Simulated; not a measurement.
Geometry relaxation of CH₃FOS

- system: CH₃FOS
- method: RKS PBE-D4/def2-SVP

The input holds or restrains some coordinates. It belongs to a series of runs on one base structure; here: pulled along the bonds that form and break, towards end B. Figures and captions count atoms from 1; the log counts them from 0 in places.

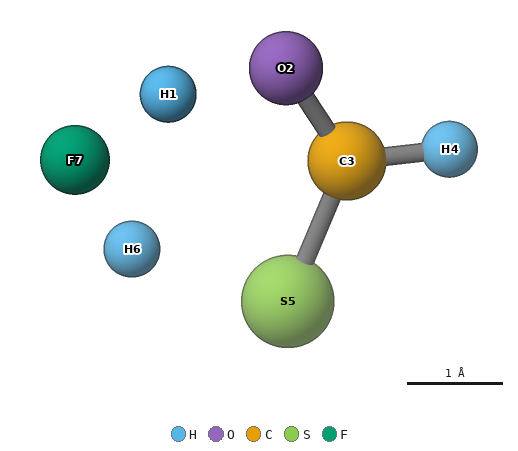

Figure 1. The starting structure (ball-and-stick view, seen at a tilt; atoms are numbered from 1 in the order of the input).

### The input
```yaml
crystal:
  periodic: [false, false, false]
  atoms:
    - { symbol: H, position_ang: [-1.0229, 0.663, 0.2035] }
    - { symbol: O, position_ang: [-0.4502, 0.5678, -0.9293] }
    - { symbol: C, position_ang: [0.5671, -0.164, -0.8543] }
    - { symbol: H, position_ang: [1.1417, -0.3097, -1.7706] }
    - { symbol: S, position_ang: [1.1404, -0.9464, 0.5059] }
    - { symbol: H, position_ang: [-0.2061, -0.2616, 1.4646] }
    - { symbol: F, position_ang: [-1.17, 0.4509, 1.3801] }
basis:
  gaussian: { orbitals: def2-SVP }
hamiltonian:
  xc: pbe
  dispersion: d4
relax:
  f_tol: 0.15
  max_steps: 25
  restrain:
    - { distance: [4, 5], at: 1.36, k: 30.0 }
    - { distance: [0, 6], at: 0.88, k: 30.0 }
    - { distance: [1, 0], at: 2.27, k: 30.0 }
    - { distance: [5, 6], at: 2.18, k: 30.0 }
```

Command:
```bash
dft run input.yaml --threads 2 --pin off --max-ram 3072MiB --backend cpu --events-out ev --progress --plain --runs-dir out
```

### Log
```
The last accepted step is kept in [file] (removed where the run ends without a failure and the disk answers)
Engine: dft, x86_64-unknown-linux-gnu
Functional definition: PBE
  parameter kappa = 0.804
  parameter beta = 0.06672455060314922
  exchange = pbe_x(kappa = kappa, mu = beta*pi^2/3)
  correlation = pbe_c(beta = beta)
828 factors; their error is unknown
mean field evaluation 1: about -16660.6335 eV, gradient 5.3e1 eV
mean field evaluation 2: about -16632.4713 eV, gradient 1.2e2 eV
mean field evaluation 4: about -16666.0787 eV, gradient 1.1e1 eV
mean field evaluation 8: about -16666.3348 eV, gradient 1.6e-1 eV
mean field evaluation 16: about -16666.2903 eV, gradient 7.8e-5 eV
mean field -16666.29029416 eV, -612.4748714932 hartree, gradient 7.8e-5 eV, S^2 0.000000; 0 other end points of the search recorded, 0 dependent functions left out
the calculation of the forces begins
reference -16666.29031652 eV, -612.4748723147 hartree; 21, 21 occupied and 54, 54 virtual orbitals, 828 factors
relax step   1: F+E_penalty+E_count = -16666.40442132 eV  Δ(F+E_penalty+E_count) = +0.000e0 eV  max|allowed force component| = 1.624e0 eV/Å  E_restraint = 33.61435835 eV  max|allowed force component, restraints' pulls added| = 3.555e1 eV/Å  Δτ_max = 0.0000 Å  (27 SCF iters, accepted)
  distance S 4 - H 5 = 1.7892 Å
  distance H 0 - F 6 = 1.2046 Å
  distance O 1 - H 0 = 1.2729 Å
  distance H 5 - F 6 = 1.2016 Å
these checks for a lower state are left out or cut short: starts, cluster_reference, orbital_swaps, neighbouring_geometries, increment
828 factors; their error is unknown
mean field -16666.36035665 eV, -612.4774462421 hartree, gradient 1.9e-5 eV, S^2 0.000000; 0 other end points of the search recorded, 0 dependent functions left out
the calculation of the forces begins
reference -16666.36037863 eV, -612.4774470498 hartree; 21, 21 occupied and 54, 54 virtual orbitals, 828 factors
relax step   2: F+E_penalty+E_count = -16666.47399436 eV  Δ(F+E_penalty+E_count) = -6.957e-2 eV  max|allowed force component| = 1.918e0 eV/Å  E_restraint = 14.36626306 eV  max|allowed force component, restraints' pulls added| = 2.371e1 eV/Å  Δτ_max = 0.1950 Å  (34 SCF iters, accepted)
  distance S 4 - H 5 = 1.5383 Å
  distance H 0 - F 6 = 1.0404 Å
  distance O 1 - H 0 = 1.5861 Å
  distance H 5 - F 6 = 1.5223 Å
these checks for a lower state are left out or cut short: starts, cluster_reference, orbital_swaps, neighbouring_geometries, increment
828 factors; their error is unknown
mean field evaluation 32: about -16666.0811 eV, gradient 2.4e-5 eV
mean field -16666.08106766 eV, -612.4671825612 hartree, gradient 2.4e-5 eV, S^2 0.000000; 0 other end points of the search recorded, 0 dependent functions left out
the calculation of the forces begins
reference -16666.08108936 eV, -612.4671833586 hartree; 21, 21 occupied and 54, 54 virtual orbitals, 828 factors
relax step   3: F+E_penalty+E_count = -16666.19199352 eV  Δ(F+E_penalty+E_count) = +2.820e-1 eV  max|allowed force component| = 5.757e0 eV/Å  E_restraint = 3.20566024 eV  max|allowed force component, restraints' pulls added| = 9.073e0 eV/Å  Δτ_max = 0.1947 Å  (34 SCF iters, accepted)
  distance S 4 - H 5 = 1.3519 Å
  distance H 0 - F 6 = 0.8672 Å
  distance O 1 - H 0 = 1.9278 Å
  distance H 5 - F 6 = 1.8695 Å
these checks for a lower state are left out or cut short: starts, cluster_reference, orbital_swaps, neighbouring_geometries, increment
828 factors; their error is unknown
mean field -16666.18765710 eV, -612.4710996508 hartree, gradient 1.8e-5 eV, S^2 0.000000; 0 other end points of the search recorded, 0 dependent functions left out
the calculation of the forces begins
reference -16666.18767892 eV, -612.4711004526 hartree; 21, 21 occupied and 54, 54 virtual orbitals, 828 factors
relax step   4: F+E_penalty+E_count = -16666.29409171 eV  Δ(F+E_penalty+E_count) = -1.021e-1 eV  max|allowed force component| = 2.009e0 eV/Å  E_restraint = 0.31223430 eV  max|allowed force component, restraints' pulls added| = 3.378e0 eV/Å  Δτ_max = 0.2000 Å  (31 SCF iters, accepted)
  distance S 4 - H 5 = 1.3355 Å
  distance H 0 - F 6 = 0.9289 Å
  distance O 1 - H 0 = 2.1522 Å
  distance H 5 - F 6 = 2.1172 Å
these checks for a lower state are left out or cut short: starts, cluster_reference, orbital_swaps, neighbouring_geometries, increment
828 factors; their error is unknown
mean field -16666.38510088 eV, -612.4783555757 hartree, gradient 1.9e-5 eV, S^2 0.000000; 0 other end points of the search recorded, 0 dependent functions left out
the calculation of the forces begins
reference -16666.38512234 eV, -612.4783563645 hartree; 21, 21 occupied and 54, 54 virtual orbitals, 828 factors
relax step   5: F+E_penalty+E_count = -16666.48921505 eV  Δ(F+E_penalty+E_count) = -1.951e-1 eV  max|allowed force component| = 1.456e0 eV/Å  E_restraint = 0.03609534 eV  max|allowed force component, restraints' pulls added| = 1.294e0 eV/Å  Δτ_max = 0.1940 Å  (30 SCF iters, accepted)
  distance S 4 - H 5 = 1.3566 Å
  distance H 0 - F 6 = 0.9279 Å
  distance O 1 - H 0 = 2.2599 Å
  distance H 5 - F 6 = 2.1794 Å
these checks for a lower state are left out or cut short: starts, cluster_reference, orbital_swaps, neighbouring_geometries, increment
828 factors; their error is unknown
mean field -16666.44166578 eV, -612.4804342976 hartree, gradient 1.6e-5 eV, S^2 0.000000; 0 other end points of the search recorded, 0 dependent functions left out
the calculation of the forces begins
reference -16666.44168753 eV, -612.4804350970 hartree; 21, 21 occupied and 54, 54 virtual orbitals, 828 factors
relax step   6: F+E_penalty+E_count = -16666.54541842 eV  Δ(F+E_penalty+E_count) = -5.620e-2 eV  max|allowed force component| = 1.028e0 eV/Å  E_restraint = 0.03231424 eV  max|allowed force component, restraints' pulls added| = 6.069e-1 eV/Å  Δτ_max = 0.1940 Å  (35 SCF iters, accepted)
  distance S 4 - H 5 = 1.3671 Å
  distance H 0 - F 6 = 0.9248 Å
  distance O 1 - H 0 = 2.2601 Å
  distance H 5 - F 6 = 2.1806 Å
these checks for a lower state are left out or cut short: starts, cluster_reference, orbital_swaps, neighbouring_geometries, increment
828 factors; their error is unknown
mean field -16666.47748139 eV, -612.4817504969 hartree, gradient 1.1e-5 eV, S^2 0.000000; 0 other end points of the search recorded, 0 dependent functions left out
the calculation of the forces begins
reference -16666.47750257 eV, -612.4817512752 hartree; 21, 21 occupied and 54, 54 virtual orbitals, 828 factors
relax step   7: F+E_penalty+E_count = -16666.58103630 eV  Δ(F+E_penalty+E_count) = -3.562e-2 eV  max|allowed force component| = 1.398e0 eV/Å  E_restraint = 0.02622585 eV  max|allowed force component, restraints' pulls added| = 3.904e-1 eV/Å  Δτ_max = 0.0932 Å  (30 SCF iters, accepted)
  distance S 4 - H 5 = 1.3601 Å
  distance H 0 - F 6 = 0.9198 Å
  distance O 1 - H 0 = 2.2588 Å
  distance H 5 - F 6 = 2.1736 Å
these checks for a lower state are left out or cut short: starts, cluster_reference, orbital_swaps, neighbouring_geometries, increment
828 factors; their error is unknown
mean field evaluation 64: about -16666.5375 eV, gradient 8.1e-3 eV
mean field -16666.49235778 eV, -612.4822971940 hartree, gradient 1.3e-5 eV, S^2 0.000000; 0 other end points of the search recorded, 0 dependent functions left out
the calculation of the forces begins
reference -16666.49237905 eV, -612.4822979758 hartree; 21, 21 occupied and 54, 54 virtual orbitals, 828 factors
relax step   8: F+E_penalty+E_count = -16666.59603851 eV  Δ(F+E_penalty+E_count) = -1.500e-2 eV  max|allowed force component| = 1.298e0 eV/Å  E_restraint = 0.03041804 eV  max|allowed force component, restraints' pulls added| = 2.635e-1 eV/Å  Δτ_max = 0.0567 Å  (30 SCF iters, accepted)
  distance S 4 - H 5 = 1.3657 Å
  distance H 0 - F 6 = 0.9215 Å
  distance O 1 - H 0 = 2.2558 Å
  distance H 5 - F 6 = 2.1716 Å
these checks for a lower state are left out or cut short: starts, cluster_reference, orbital_swaps, neighbouring_geometries, increment
828 factors; their error is unknown
mean field -16666.48871866 eV, -612.4821634591 hartree, gradient 1.4e-5 eV, S^2 0.000000; 0 other end points of the search recorded, 0 dependent functions left out
the calculation of the forces begins
reference -16666.48873991 eV, -612.4821642397 hartree; 21, 21 occupied and 54, 54 virtual orbitals, 828 factors
relax step   9: F+E_penalty+E_count = -16666.59236517 eV  Δ(F+E_penalty+E_count) = +3.673e-3 eV  max|allowed force component| = 1.406e0 eV/Å  E_restraint = 0.02563451 eV  max|allowed force component, restraints' pulls added| = 6.566e-2 eV/Å  Δτ_max = 0.0089 Å  (32 SCF iters, accepted)
  distance S 4 - H 5 = 1.3639 Å
  distance H 0 - F 6 = 0.9195 Å
  distance O 1 - H 0 = 2.2596 Å
  distance H 5 - F 6 = 2.1754 Å
828 factors; their error is unknown
mean field evaluation 96: about -16666.4887 eV, gradient 1.9e-5 eV
```

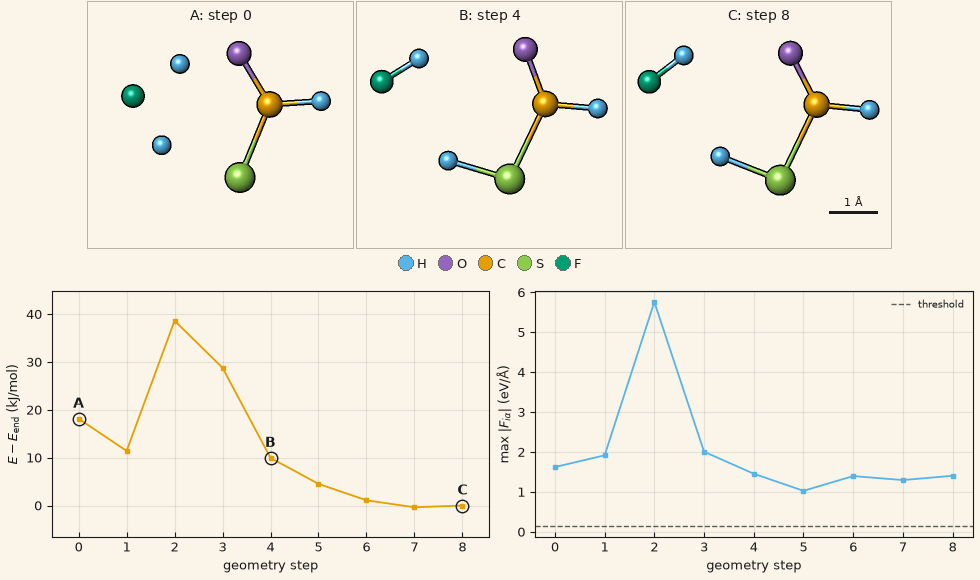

Figure 2. Frames of the restrained relaxation (ball-and-stick view, seen on its broad side) above the curves, on which the letters mark them (the first geometry is step 0 here and step 1 in the log).

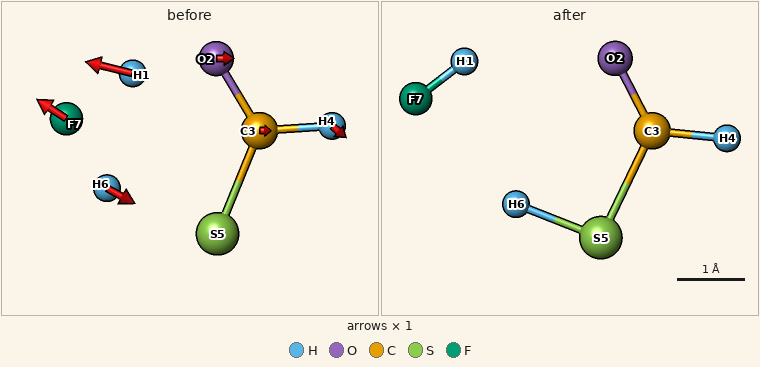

Figure 3. Before (left) and after (right) the restrained relaxation, at one scale (ball-and-stick view, seen on its broad side). The red arrows give the displacements, at true length. Over 8 geometry steps the energy falls by 18.1 kJ/mol. Largest force component: 1.6 eV/Å at the start, 1.4 eV/Å at the end. The largest move after the best rigid fit is that of H1, 0.74 Å. Largest moves by element: H 0.74 Å, F 0.55 Å, O 0.28 Å, C 0.19 Å, S 0.08 Å. Among the contacts that change: S5–H6 1.789 → 1.364 Å, H1–F7 1.205 → 0.920 Å, C3–S5 1.671 → 1.778 Å, O2–C3 1.255 → 1.216 Å. New bonds form: H1–F7 (1.20 → 0.92 Å), S5–H6 (1.79 → 1.36 Å). Among the angles that change: H4–C3–S5 116.1° → 110.2°, O2–C3–H4 117.0° → 122.6°. (Atoms are counted from 1 in the order of the input.)

```
mean field -16666.48871866 eV, -612.4821634591 hartree, gradient 1.4e-5 eV, S^2 0.000000; 1 other end points of the search recorded, 0 dependent functions left out
the calculation of the forces begins
reference -16666.48873991 eV, -612.4821642397 hartree; 21, 21 occupied and 54, 54 virtual orbitals, 828 factors
Total energy: -16666.59238641 eV, -612.4859731785 hartree
Atom 0 at    -1.536510     0.896275     0.688799 Å, force     0.263967     0.203444    -1.405505 eV/Å
Atom 1 at    -0.290994     0.523585    -1.159305 Å, force    -0.193501     0.070750     0.255031 eV/Å
Atom 2 at     0.675415    -0.198955    -1.007174 Å, force     0.065663    -0.043507    -0.037769 eV/Å
Atom 3 at     1.375164    -0.461276    -1.849356 Å, force    -0.034484     0.013763     0.046781 eV/Å
Atom 4 at     1.204561    -0.986102     0.497106 Å, force     0.080070    -0.033729    -0.074247 eV/Å
Atom 5 at     0.186065    -0.473945     1.245905 Å, force    -0.192819     0.112542     0.082225 eV/Å
Atom 6 at    -1.613702     0.700418     1.583924 Å, force     0.011103    -0.323263     1.133483 eV/Å
Dipole moment:     0.241829    -0.117335    -0.187552 e Å
```

### Trajectory as extended XYZ (Å, eV, eV/Å), 9 frames, from step=1 to step=9
```
7
Properties=species:S:1:pos:R:3:forces:R:3 step=1 energy=-16666.40442
H    -1.0229    0.6630    0.2035    0.9358  -0.5022  -0.5778
O    -0.4502    0.5678   -0.9293   -1.6238   0.9817   0.6411
C     0.5671   -0.1640   -0.8543    0.0361  -0.1416   0.3856
H     1.1417   -0.3097   -1.7706    0.3395  -0.0479  -0.6952
S     1.1404   -0.9464    0.5059   -0.1370  -0.2814   1.3830
H    -0.2061   -0.2616    1.4646    0.0370   0.2774  -1.0511
F    -1.1700    0.4509    1.3801    0.4123  -0.2860  -0.0856
7
Properties=species:S:1:pos:R:3:forces:R:3 step=2 energy=-16666.47399
H    -1.1042    0.6788    0.3557   -0.0237  -0.1550   0.6604
O    -0.4036    0.5714   -1.0632   -0.6184   0.0977   1.2644
C     0.5807   -0.1700   -0.8675   -1.2755   1.1519  -0.9717
H     1.1595   -0.3207   -1.7760    1.0781  -0.6225  -0.4789
S     1.0886   -0.9223    0.5510   -0.2284  -0.3644   1.9176
H    -0.0454   -0.3660    1.4290    0.9768  -0.3387  -1.2549
F    -1.2756    0.5287    1.3709    0.0911   0.2310  -1.1369
7
Properties=species:S:1:pos:R:3:forces:R:3 step=3 energy=-16666.19199
H    -1.1946    0.6962    0.5273    1.2055   0.6805  -5.7568
O    -0.3474    0.5688   -1.1997   -1.1661   0.3389   1.7528
C     0.5833   -0.1670   -0.8854   -0.6515   0.9269  -1.7421
H     1.1818   -0.3351   -1.7803    1.5656  -1.0476  -0.1602
S     1.0799   -0.9234    0.5770    0.9857  -0.7779   0.3262
H     0.1071   -0.4656    1.3966   -0.5213   0.3312   0.1218
F    -1.4102    0.6261    1.3644   -1.4178  -0.4520   5.4583
7
Properties=species:S:1:pos:R:3:forces:R:3 step=4 energy=-16666.29409
H    -1.2890    0.7426    0.5996    0.1155   0.2283  -1.1587
O    -0.3062    0.5684   -1.3071   -1.0542   0.1874   2.0085
C     0.6017   -0.1661   -0.9377   -0.2716   0.6352  -1.6378
H     1.2481   -0.3763   -1.7983    1.3395  -0.9421   0.0300
S     1.1155   -0.9404    0.5485    0.7837  -0.4490  -0.3486
H     0.1811   -0.5212    1.4057   -0.8705   0.5133   0.3528
F    -1.5513    0.6930    1.4893   -0.0424  -0.1730   0.7538
7
Properties=species:S:1:pos:R:3:forces:R:3 step=5 energy=-16666.48922
H    -1.4481    0.8401    0.6526    0.1944   0.1417  -1.0404
O    -0.2978    0.5534   -1.2714   -0.1033  -0.3395   1.4562
C     0.6393   -0.1841   -0.9758   -0.4177   0.6794  -1.2936
H     1.3278   -0.4267   -1.8186    0.5213  -0.4129   0.1325
S     1.1704   -0.9664    0.5091    0.1937  -0.1365  -0.0196
H     0.2002   -0.5191    1.3451   -0.4223   0.2802   0.0668
F    -1.5918    0.7028    1.5589    0.0340  -0.2125   0.6981
7
Properties=species:S:1:pos:R:3:forces:R:3 step=6 energy=-16666.54542
H    -1.5935    0.9537    0.6773    0.2696   0.1187  -1.0285
O    -0.2598    0.4978   -1.0895   -0.7818   0.5703  -0.1825
C     0.7112   -0.2192   -1.0035   -0.1234   0.0435   0.0983
H     1.3397   -0.4485   -1.9111    0.2000  -0.1803   0.3373
S     1.2314   -0.9705    0.5091    0.5620  -0.4811   0.0641
H     0.1833   -0.5054    1.2534   -0.1533   0.2126  -0.1270
F    -1.6124    0.6921    1.5641    0.0268  -0.2837   0.8384
7
Properties=species:S:1:pos:R:3:forces:R:3 step=7 energy=-16666.58104
H    -1.5294    0.8889    0.6972    0.2598   0.2064  -1.3979
O    -0.2858    0.5201   -1.1520   -0.4471   0.2196   0.3463
C     0.6760   -0.2020   -0.9973    0.3904  -0.2472  -0.1090
H     1.3684   -0.4625   -1.8366    0.0875  -0.0211  -0.1372
S     1.2162   -0.9940    0.5033   -0.1067   0.1104  -0.1406
H     0.1759   -0.4528    1.1923   -0.1967   0.0494   0.3357
F    -1.6212    0.7023    1.5931    0.0127  -0.3175   1.1026
7
Properties=species:S:1:pos:R:3:forces:R:3 step=8 energy=-16666.59604
H    -1.5363    0.8953    0.6852    0.2557   0.1740  -1.2977
O    -0.2901    0.5206   -1.1575   -0.2082   0.0551   0.2916
C     0.6761   -0.2031   -1.0049   -0.0113   0.0522  -0.0261
H     1.3710   -0.4534   -1.8499    0.0542  -0.0557   0.0041
S     1.2053   -0.9891    0.4991    0.0474  -0.0216  -0.0603
H     0.1845   -0.4724    1.2449   -0.1611   0.0924   0.0648
F    -1.6106    0.7020    1.5832    0.0234  -0.2963   1.0237
7
Properties=species:S:1:pos:R:3:forces:R:3 step=9 energy=-16666.59237
H    -1.5365    0.8963    0.6888    0.2640   0.2034  -1.4055
O    -0.2910    0.5236   -1.1593   -0.1935   0.0707   0.2550
C     0.6754   -0.1990   -1.0072    0.0657  -0.0435  -0.0378
H     1.3752   -0.4613   -1.8494   -0.0345   0.0138   0.0468
S     1.2046   -0.9861    0.4971    0.0801  -0.0337  -0.0742
H     0.1861   -0.4739    1.2459   -0.1928   0.1125   0.0822
F    -1.6137    0.7004    1.5839    0.0111  -0.3233   1.1335
```

### Results in brief

```json
{"quantity": "outcome", "value": "converged under the restraints of the input"}
{"quantity": "total energy", "value": "−16666.5924 eV"}
{"quantity": "mean-field energy", "value": "−16666.4887 eV"}
{"quantity": "largest force (length of the vector) at the end, held atoms and coordinates included", "value": "1.444 eV/Å"}
{"quantity": "hardware", "value": "2 threads of Intel Xeon @ 2.80GHz (Skylake/Cascade Lake), 24 GiB of memory available, shared host"}
{"quantity": "wall time", "value": "10 s (CPU time 18 s)"}
{"quantity": "peak memory", "value": "0.17 GiB"}
```
